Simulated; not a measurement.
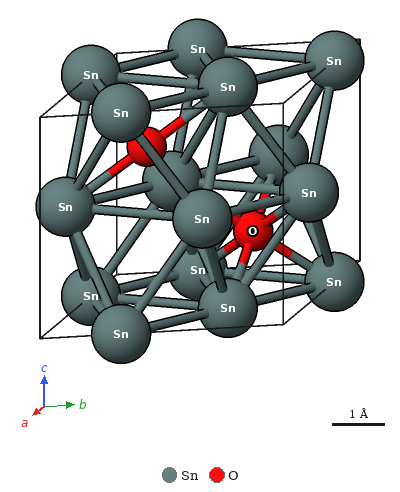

*The structure (ball-and-stick view of the cell of the calculation, seen slightly off an axis). An atom can appear more than once, as a periodic image.*

Single-point calculation of Sn3O

- system: Sn3O (P6₃22, 8 atoms in the cell)
- method: DFT PBEsol, scalar-relativistic, plane waves, PAW, no spin polarisation

Figures and captions count atoms from 1; the log counts them from 0 in places.

## Input file
```yaml
crystal:
  lattice:
    - [4.7960060562, 0.0, 0.0]
    - [-2.3980030281, 4.1534630814, 0.0]
    - [0.0, 0.0, 4.4269898477]
  atoms:
    - { symbol: Sn, position: [0.3332999999, 0.0, 0.0] }
    - { symbol: Sn, position: [0.3332999999, 0.3332999999, 0.5] }
    - { symbol: Sn, position: [0.0, 0.3332999999, 0.0] }
    - { symbol: Sn, position: [0.6667000001, 0.0, 0.5] }
    - { symbol: Sn, position: [0.6667000001, 0.6667000001, 0.0] }
    - { symbol: Sn, position: [0.0, 0.6667000001, 0.5] }
    - { symbol: O, position: [0.3333333333, 0.6666666667, 0.25] }
    - { symbol: O, position: [0.6666666667, 0.3333333333, 0.75] }
basis:
  ecutwfc: 420
kpoints:
  mp_grid: { grid: [6, 6, 4] }
hamiltonian:
  xc: pbesol
scf:
  occupations: { method: gaussian, width: 0.1 }
output:
  forces: true
  stress: true
  eigenvalues: true
```

Run as:
```bash
dft run input.yaml --threads 4 --pin off --max-ram 12288MiB --backend cpu --events-out ev --progress --plain --runs-dir out
```

## The program's output
```
Engine: dft, x86_64-unknown-linux-gnu
Pseudopotentials: kind: paw
Pseudopotential: Sn, paw, valence charge 14, recommended cutoff 420 eV (normal), Sn.paw
Pseudopotential: O, paw, valence charge 6, recommended cutoff 420 eV (normal), O.paw
Functional definition: PBEsol
  exchange = pbesol_x
  correlation = pbesol_c
Crystal: 8 atoms, lattice volume = 88.186 Å³
Basis set: ecut = 420 eV, 1707 PW (Γ), exchange–correlation on 72×72×60 points (8 copies of the dense FFT grid, shifted against one another)
Bands: 58, of which v1, the nominal top of the filled ones, is band 48 counted from 1 (47 counted from 0)
Symmetry: 12 space group operations
Space group: P6322 (ITA 182), of the structure as read, at distance tolerance 4.5e-5 Å
k-points: 21 of 144 (time reversal used)
Non-local potential: Sn, projectors of the file, l = 0: 2, l = 1: 2, l = 2: 2, l = 3: 2
Non-local potential: O, projectors of the file, l = 0: 2, l = 1: 2, l = 2: 1
PAW form: soft (Blöchl's): semilocal exchange-correlation on the pseudo side does not see the compensation charge
PAW frozen core: Sn, regenerated for the run's functional, and the local potential with it (the file was generated under x = pbe(κ = 0.804, μ = 0.2195149727645171), c = pbe(β = 0.06672455060314922))
PAW frozen core: O, regenerated for the run's functional, and the local potential with it (the file was generated under x = pbe(κ = 0.804, μ = 0.2195149727645171), c = pbe(β = 0.06672455060314922))
PAW one-centre angular grid: Sn, 590 points (default); XC on 64 Gauss nodes
PAW one-centre angular grid: O, 110 points (default); XC on 64 Gauss nodes
Initial density: superposition of atomic densities (neutral atoms: chi_scale 0, normalization atom), corrected by the library's trained network
Initial wavefunctions: pseudopotential atomic-orbital guess
Functional: x = pbesol(κ = 0.804, μ = 0.12345679012345678), c = pbesol(β = 0.046)
SCF iter   1: F=—  HF=-36786.256651 eV  |F-HF|=—  |Δ(HF+E_count)|=         —  Δρ=1.71e-2  dr2=1.93e-1  ethr=1.77e-3  ⟨swp⟩=10.1  Hψ=6628  notcnv=0  defer=13
preconditioner: auto → Kerker (q_TF=auto, 2.767 Å⁻¹)  [metal: Δε(μ)=0.043 eV  Ē_g=21.999 eV  σ=0.100 eV  W_gap=0.24  n_scr=26 (ndim 8)  ℏωp=38.7 eV  f_vac=0.000  D(μ)=2.84/eV (n_scr^D=20)]
SCF iter   2: F=—  HF=-36786.209666 eV  |F-HF|=—  |Δ(HF+E_count)|=   4.70e-2  Δρ=9.37e-3  dr2=5.51e-2  ethr=2.01e-4  ⟨swp⟩=2.5  Hψ=1815  notcnv=0  defer=41
SCF iter   3: F=—  HF=-36786.189176 eV  |F-HF|=—  |Δ(HF+E_count)|=   2.05e-2  Δρ=2.55e-3  dr2=6.29e-3  ethr=5.74e-5  ⟨swp⟩=2.6  Hψ=2136  notcnv=0  defer=41
SCF iter   4: F=—  HF=-36786.187099 eV  |F-HF|=—  |Δ(HF+E_count)|=   2.08e-3  Δρ=6.53e-4  dr2=2.80e-4  ethr=6.55e-6  ⟨swp⟩=2.1  Hψ=1503  notcnv=0  defer=41
SCF iter   5: F=—  HF=-36786.187035 eV  |F-HF|=—  |Δ(HF+E_count)|=   6.39e-5  Δρ=1.93e-4  dr2=2.47e-5  ethr=2.92e-7  ⟨swp⟩=3.4  Hψ=2365  notcnv=0  defer=41
SCF iter   6: F=—  HF=-36786.187064 eV  |F-HF|=—  |Δ(HF+E_count)|=   2.94e-5  Δρ=2.10e-5  dr2=3.44e-7  ethr=2.58e-8  ⟨swp⟩=2.7  Hψ=2143  notcnv=0  defer=41
SCF iter   7: F=-36786.187064 eV  HF=-36786.187064 eV  |F-HF|=2.23e-8  |Δ(HF+E_count)|=   1.10e-7  Δρ=4.97e-6  dr2=3.00e-8  ethr=1.04e-10  ⟨swp⟩=14.3  Hψ=6630  notcnv=0
SCF 1 converged in 7 iterations: F = -36786.187064 eV  dr2 = 3.00e-8
  greatest PAW one-centre occupation: 0.996 electrons in one spin orbital (limit 2), on the Sn atom at site 2 (counted from 0), in its partial waves of l = 2
SCF converged after 7 iterations
Free energy (F): -36786.187064 eV
Harris-Foulkes:  -36786.187064 eV  (|F-HF|=2.23e-8)
Internal energy: -36786.172718 eV  (E = F + TS)
E sigma→0 (E₀):  -36786.179891 eV
Entropy (-TS):   -0.014347 eV (-1.793 meV/atom)
Fermi energy:    25.719740 eV
--- Per-component energies (eV) ---
  E_band       = 727.180799
  E_kinetic    = 1619.149255
  E_local      = -2382.266110  (includes V_loc(G=0)·N_el)
  E_nonlocal   = -68.234267
  E_hartree    = 2307.068221
  E_xc         = -2474.971617
  E_vxc        = -838.575245  (∫ρ·V_xc dr)
  E_paw        = -24710.683629  (= ΣΔE_a)
  E_vpaw       = -2217.040292  (= ΣTr[D̂ρ^β])
  E_aug_tail   = 0.005169  (compensation charges beyond the density's cutoff)
  E_ewald      = -11078.019355
  E_core_change = 1.779614  (= ΣΔE_core)
  E_smearing   = -0.014347  (= −TS)
  E_closure    = 0.000000  (closes the sum)
  Σ components = -36786.187064   (vs F -36786.187064, Δ=0.00e0)
--- Forces (eV/Å), atoms counted from 1 ---
  atom   1  Sn    -5.14469849    -0.00000000     0.00000000
  atom   2  Sn    -2.57234925    -4.45543959     0.00000000
  atom   3  Sn     2.57234925    -4.45543959     0.00000000
  atom   4  Sn     5.14469849     0.00000000    -0.00000000
  atom   5  Sn     2.57234925     4.45543959    -0.00000000
  atom   6  Sn    -2.57234925     4.45543959     0.00000000
  atom   7  O      0.00000000    -0.00000000    -0.00000000
  atom   8  O      0.00000000     0.00000000    -0.00000000
  max |Σ_I F_I| component: 9.07e-16 eV/Å
--- Stress (GPa, compression-positive) ---
      213.995218       0.000000      -0.000000
        0.000000     213.995218      -0.000000
       -0.000000      -0.000000     227.266822
  P = ⅓ Tr σ = 218.4191 GPa (2184.191 kbar)
--- Band table (eV; the first three rows and the last of 21) ---
  k-point 0: bands = ["-2.3063", "-1.4047", "1.7771", "1.8323", "1.8323", "2.1978", "2.1978", "2.2096", "2.2560", "2.2620", "2.2620", "2.3062", "2.3062", "2.4412", "2.5424", "2.5424", "2.5467", "2.5467", "2.5621", "2.6102", "2.6102", "2.6555", "2.9537", "2.9537", "3.0779", "3.0779", "3.1277", "3.2347", "3.2347", "3.2474", "3.5146", "4.3753", "12.0290", "12.4455", "12.4455", "13.0659", "14.2292", "14.2292", "15.1535", "16.8988", "19.9631", "19.9631", "20.5734", "21.8462", "22.9166", "22.9166", "25.3470", "25.4469", "25.4469", "26.1457", "26.1457", "28.1746", "28.1746", "29.1459", "29.1459", "29.1693", "31.4969", "32.8419"]
  k-point 1: bands = ["-2.1537", "-1.5067", "1.5628", "1.7430", "1.8536", "1.9006", "2.1331", "2.2130", "2.3018", "2.3497", "2.3503", "2.3570", "2.3788", "2.3908", "2.4570", "2.4860", "2.5515", "2.5979", "2.6261", "2.6301", "2.8042", "2.8193", "2.9207", "2.9854", "3.0459", "3.0589", "3.0604", "3.1378", "3.2188", "3.2303", "3.7727", "4.4678", "11.8144", "12.1549", "12.4956", "13.0819", "13.7749", "14.5679", "15.4806", "17.5836", "19.1833", "19.6858", "21.1480", "21.4990", "21.5288", "21.6205", "25.1839", "25.5159", "25.8356", "26.5809", "26.9745", "28.1743", "29.1903", "30.0754", "30.6754", "31.0730", "31.1659", "33.2952"]
  k-point 2: bands = ["-1.8054", "-1.8054", "1.4975", "1.4975", "1.9544", "1.9544", "2.0417", "2.0417", "2.3146", "2.3146", "2.3165", "2.3165", "2.3254", "2.3254", "2.6348", "2.6348", "2.6364", "2.6364", "2.6505", "2.6505", "2.8417", "2.8417", "2.9454", "2.9454", "2.9840", "2.9840", "3.1588", "3.1588", "3.1925", "3.1925", "4.2615", "4.2615", "11.5627", "11.5627", "13.1062", "13.1062", "14.1230", "14.1230", "16.5912", "16.5912", "19.2975", "19.2975", "19.8844", "19.8844", "23.1442", "23.1442", "25.2757", "25.2757", "25.9704", "25.9704", "26.1565", "26.1565", "31.8591", "31.8591", "33.2001", "33.2001", "34.2809", "34.2809"]
  k-point 20: bands = ["-1.8742", "-1.8742", "1.7644", "1.7644", "1.9036", "1.9036", "2.0385", "2.0385", "2.0595", "2.0595", "2.1359", "2.1359", "2.5125", "2.5125", "2.6145", "2.6145", "2.6980", "2.6980", "2.9117", "2.9117", "2.9526", "2.9526", "2.9708", "2.9708", "3.0310", "3.0310", "3.1320", "3.1320", "3.1864", "3.1864", "4.2923", "4.2923", "10.5424", "10.5424", "11.6671", "11.6671", "15.1876", "15.1876", "17.7370", "17.7370", "18.0422", "18.0422", "20.8554", "20.8554", "25.0985", "25.0985", "25.5506", "25.5506", "25.9132", "25.9132", "30.1851", "30.1852", "30.2559", "30.2559", "30.8936", "30.8936", "32.5708", "32.5708"]
```

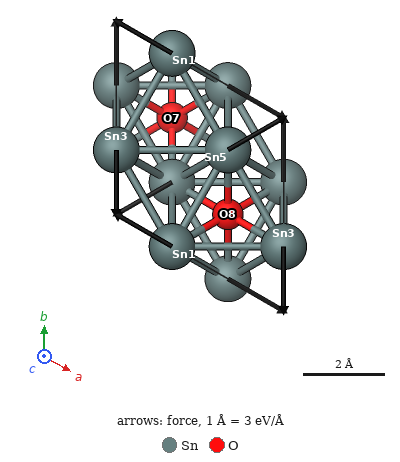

*Forces on the atoms as black arrows (ball-and-stick view of the cell of the calculation, along the c axis; atoms are numbered from 1 in the order of the input).*

The largest act on all 6 Sn atoms (5.14 eV/Å). The geometry is not a stationary point of this energy.

## Key numbers

| quantity | value |
| --- | --- |
| outcome | converged |
| space group (tolerance 0.01 Å) | P6₃22 (182) |
| electrons treated | 96 |
| free energy | −36786.1871 eV |
| Fermi energy | 25.720 eV |
| gap on the k-point mesh | none (metallic) |
| pressure | 218.42 GPa |
| largest force (length of the vector) | 5.145 eV/Å |
| hardware | 4 threads of Intel Xeon @ 2.50GHz (Skylake/Cascade Lake), 189 GiB of memory available, shared host |
| wall time | 6 s (CPU time 21 s) |
| peak memory | 0.46 GiB |

## Remarks

The cell is under a pressure of 218 GPa at this level, so it is not at its equilibrium volume.
